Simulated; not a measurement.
## Atomic calculation for Te³²⁺

The Te³²⁺ ion in the configuration [Ar] 3d1.5 4f0.5 (3d3/2: 1.5, 4f5/2: 0.5). Computed at this level: Dirac Kohn-Sham, LDA (Slater exchange, Perdew-Wang correlation), spin-unpolarised, spherical densities, point nucleus (the in-house radial solver).

### Input file
```
Z 52
configuration [Ar] 3d1.5 4f0.5 4s0 4p0
relativity Dirac
functional lda,pw
spin unpolarised
j_filling energy
nucleus point
c 137.035999084
```

Energies in input and log are in hartree, lengths in bohr.

The run was one of a batch that the task file lists, launched with:
```bash
python <driver script> task.json out
```

### Output
```
1s1/2   1   2.0000       -1219.28157008
2s1/2   1   2.0000        -235.67873430
2p1/2   1   2.0000        -225.02668293
2p3/2   1   4.0000        -214.81733595
3s1/2   1   2.0000         -84.28781091
3p1/2   1   2.0000         -80.26517521
3p3/2   1   4.0000         -77.91707351
3d3/2   1   1.5000         -71.63692401
3d5/2   1   0.0000         -71.09704581
4f5/2   1   0.5000         -34.60386847
4f7/2   1   0.0000         -34.54158440
4s1/2   1   0.0000         -42.28981156
4p1/2   1   0.0000         -40.60506126
4p3/2   1   0.0000         -39.77400524
Etot -6036.998353956437
Ekin 6425.2217673130135
Encl -13436.784923422663
Eh 1090.1561660156112
Exc -115.59136386239877
err 5.445494214479076e-09
it 14
```

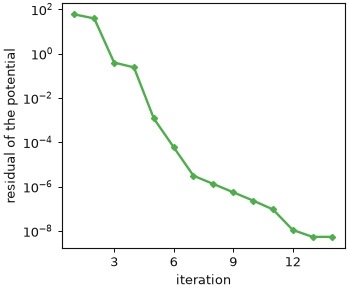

*Convergence: residual of the potential against the iteration.*

The residual falls almost steadily, with no more than small rises or pauses. It goes from 59 to 5.4×10⁻⁹ in 14 steps.

### Orbitals

```tsv
orbital	occupation	energy (eV)	⟨r⟩ (bohr)	outer maximum (bohr)
1s	2	−33178.3	0.02783	0.0180
2s	2	−6413.1	0.1186	0.101
2p1/2	2	−6123.3	0.1000	0.0777
2p3/2	4	−5845.5	0.1054	0.0824
3s	2	−2293.6	0.2977	0.279
3p1/2	2	−2184.1	0.2844	0.264
3p3/2	4	−2120.2	0.2933	0.272
3d3/2	1.5	−1949.3	0.2572	0.215
3d5/2	0	−1934.6	0.2599	0.217
4s	0	−1150.8	0.5770	0.576
4p1/2	0	−1104.9	0.5715	0.570
4p3/2	0	−1082.3	0.5838	0.583
4f5/2	0.5	−941.619	0.5083	0.447
4f7/2	0	−939.924	0.5099	0.449
```

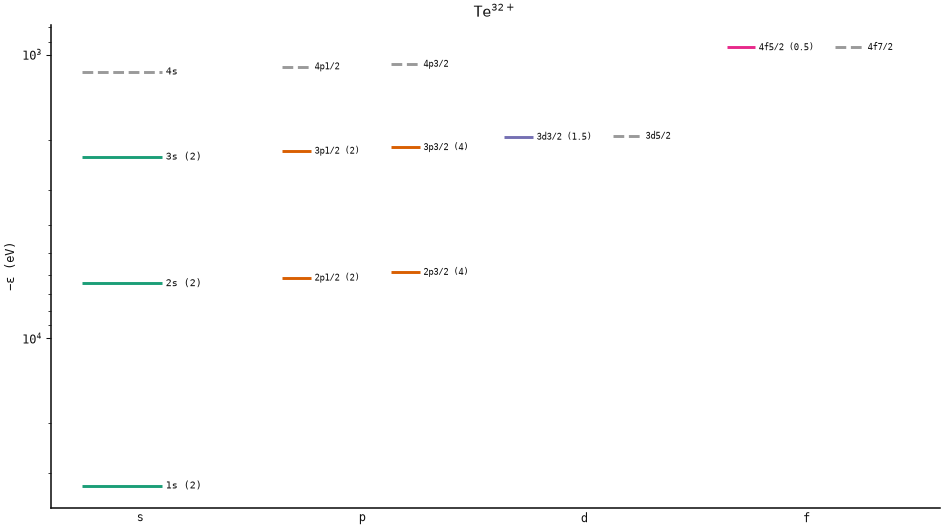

*The occupied levels and a few empty ones, on a logarithmic scale of binding energy, are drawn by angular momentum (occupations in brackets, the lower j at the left of each column, empty levels dashed).*

The highest occupied level is 4f5/2 at −941.6 eV. The highest 7 occupied levels, from the top down, are 4f5/2 (−941.6 eV), 3d3/2 (−1949 eV), 3p3/2 (−2120 eV), 3p1/2 (−2184 eV), 3s (−2294 eV), 2p3/2 (−5845 eV), 2p1/2 (−6123 eV). The lowest empty level drawn is 3d5/2 at −1935 eV, below the highest occupied one, so this filling isn't the aufbau one. Spin-orbit splittings: 4f 1.69 eV, 4p 22.6 eV, 3d 14.7 eV, 3p 63.9 eV. The order isn't aufbau: the empty 3d5/2, 4s and 4p1/2 levels lie under the highest occupied one.

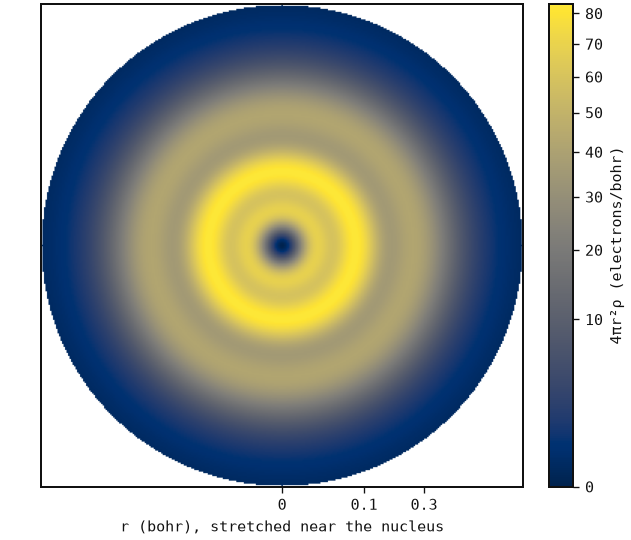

*The radial density 4πr²ρ as a disc about the nucleus, with the radius drawn as r to the power 0.5.*

There are 3 maxima, at r = 0.0197, 0.0812 and 0.257 bohr, parted by minima at 0.0383 and 0.181 bohr, inside which lie 2.0 and 10.7 electrons. The configuration has 4 principal shells, so not every shell has a maximum of its own.

### Results in brief

```tsv
quantity	value
outcome	converged
total energy	−6036.9984 hartree
kinetic energy	6425.2218 hartree
electron–nucleus energy	−13436.7849 hartree
Hartree energy	1090.1562 hartree
exchange–correlation energy	−115.591364 hartree
radius at density 0.001 e/bohr³	1.12 bohr
SCF iterations	14
hardware	1 thread of Arm Neoverse V2, 95 GiB of memory available, shared host
```

Timing: the run behind this took 0.08 s on one thread of Arm Neoverse V2. The machine was shared with other jobs, which can slow a run.
